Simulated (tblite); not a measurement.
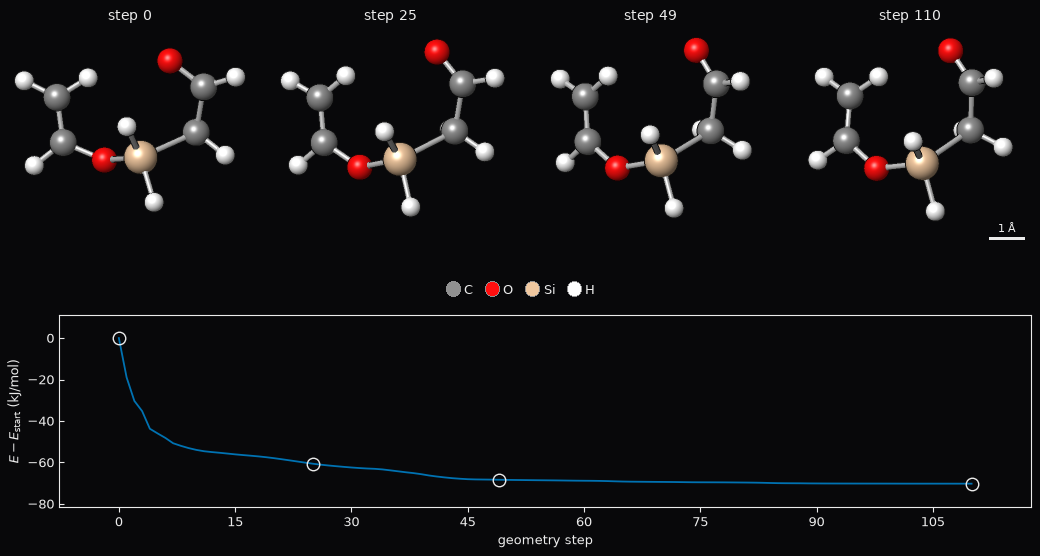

Frames of a relaxation of C4H8O2Si, marked on the history of the run. Style: ball-and-stick. Shown at a tilt.

Computed with GFN2-xTB geometry optimisation, gas phase (tblite 0.8.0). 

### Describe the path.

After 110 geometry steps the energy has fallen by 70.3 kJ/mol. The atom that moves furthest after the best rigid fit is an H atom (0.69 Å). Largest moves by element: H 0.69 Å, O 0.68 Å, C 0.41 Å, Si 0.25 Å. Among the contacts that change: O–Si 1.694 → 1.615 Å, C–O 1.246 → 1.205 Å, C–Si 1.895 → 1.935 Å, C–H 1.124 → 1.086 Å. Bond angles that change, for instance: O–Si–H 115.1° → 99.3°, C–C–O 114.7° → 125.8°, C–C–H 123.0° → 113.9°. Among other motions, groups turn about O–Si by about 65°, C–O by about 50°, C–C by about 45°. The run took 0.47 s on 1 thread of AMD EPYC 9R45 96-Core Processor, with other jobs on the host. From step 0 to 25: O atoms move most (0.41 Å), energy −60.6 kJ/mol. From step 25 to 49: an H atom moves most (0.49 Å), energy −7.75 kJ/mol. From step 49 to 110: an H atom moves most (0.43 Å), energy −1.89 kJ/mol.

| step | E − E(0), kJ/mol |
| --- | --- |
| 0 | 0.00 |
| 1 | -18.99 |
| 2 | -30.33 |
| 3 | -35.25 |
| 4 | -43.77 |
| 5 | -46.02 |
| 6 | -48.18 |
| 7 | -50.75 |
| 8 | -52.01 |
| 9 | -53.09 |
| 10 | -53.97 |
| 15 | -56.12 |
| 21 | -58.46 |
| 26 | -61.08 |
| 31 | -62.72 |
| 36 | -64.28 |
| 42 | -67.23 |
| 47 | -68.26 |
| 52 | -68.51 |
| 57 | -68.72 |
| 63 | -69.01 |
| 68 | -69.36 |
| 73 | -69.53 |
| 78 | -69.63 |
| 84 | -69.93 |
| 89 | -70.13 |
| 94 | -70.20 |
| 99 | -70.22 |
| 105 | -70.25 |
| 110 | -70.26 |
